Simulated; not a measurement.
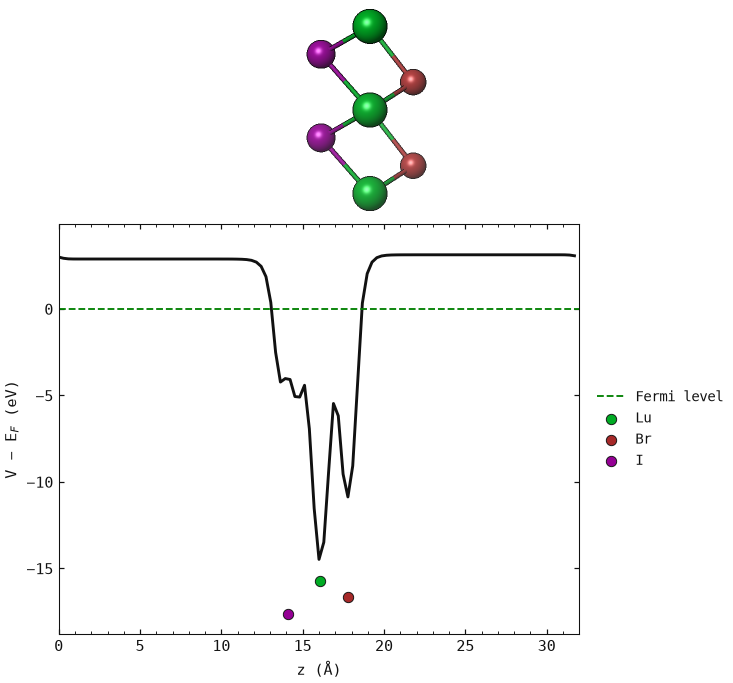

Plane-averaged electrostatic potential energy of an electron across the slab; circles at the bottom mark the heights of the atoms. The structure is drawn too.

System: LuIBr (slab), 3 atoms in the cell, 1T type.

Level of theory: DFT PBE+D3(BJ), spin-orbit coupling, plane waves, PAW, 12×12×1 k mesh, 420 eV cutoff, Gaussian smearing of 0.1 eV.

**Read off the work function of each face.**

The work function is 3.13 eV at the right face and 2.88 eV at the left.

**How thick are slab and vacuum?**

The outermost atoms are 3.7 Å apart, which leaves 28.3 Å of vacuum in a cell 32.0 Å high.

**Do the two faces differ, and what does that say about the slab's dipole?**

The vacuum levels differ by 0.24 eV, so the slab carries a dipole along its normal.

Time and hardware: the PBE+D3(BJ) single point with spin-orbit coupling behind this (3 atoms in its input) took 2.2 min of wall time on 4 threads of Arm Neoverse V1, with a peak memory of 2.4 GiB. The host was shared with other jobs. The program was a development build.
